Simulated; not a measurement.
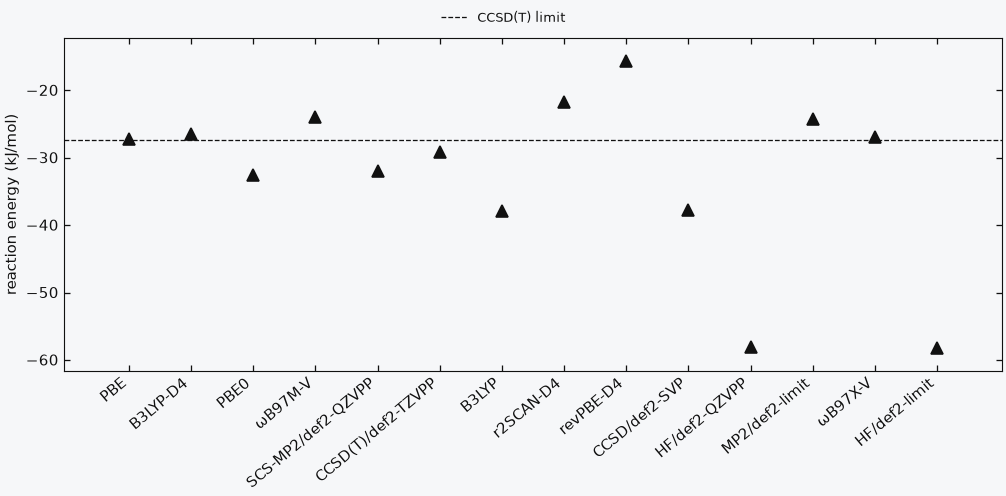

Electronic reaction energy of C₂H₆F₂OSi (OC[SiH](F)CF) + H₂ ([H][H]) → CH₄F₂Si (FC[SiH2]F) + CH₄O (CO) (SMILES in brackets) at several levels (functionals in def2-TZVPP unless a basis is named), isolated molecules at PBE0-D4 triple-zeta geometries, minima by their frequencies, no zero-point or thermal terms. The line is frozen-core CCSD(T) at the basis limit (MP2 extrapolated from triple and quadruple zeta, plus CCSD(T) less MP2 in a smaller set). No dispersion term is added to PBE, PBE0 and B3LYP. The distance of SCS-MP2/def2-QZVPP, CCSD(T)/def2-TZVPP and CCSD/def2-SVP to the limit includes basis error.

### Which level comes closest to the line (CCSD(T) limit), and which misses most?

Closest PBE (−27.2 kJ/mol), against −27.4 kJ/mol; farthest HF/def2-limit (−58.2 kJ/mol).

### Give the values.

```csv
level,kJ/mol,less CCSD(T) limit
PBE,−27.2,0.3
B3LYP-D4,−26.5,0.9
PBE0,−32.5,−5.1
ωB97M-V,−24.0,3.4
SCS-MP2/def2-QZVPP,−31.9,−4.5
CCSD(T)/def2-TZVPP,−29.2,−1.8
B3LYP,−37.9,−10.5
r2SCAN-D4,−21.7,5.7
revPBE-D4,−15.7,11.7
CCSD/def2-SVP,−37.8,−10.4
HF/def2-QZVPP,−58.0,−30.6
MP2/def2-limit,−24.3,3.1
ωB97X-V,−26.9,0.6
HF/def2-limit,−58.2,−30.8
CCSD(T) limit,−27.4,0.0
```

Known limits of this run: one conformer of each flexible molecule.
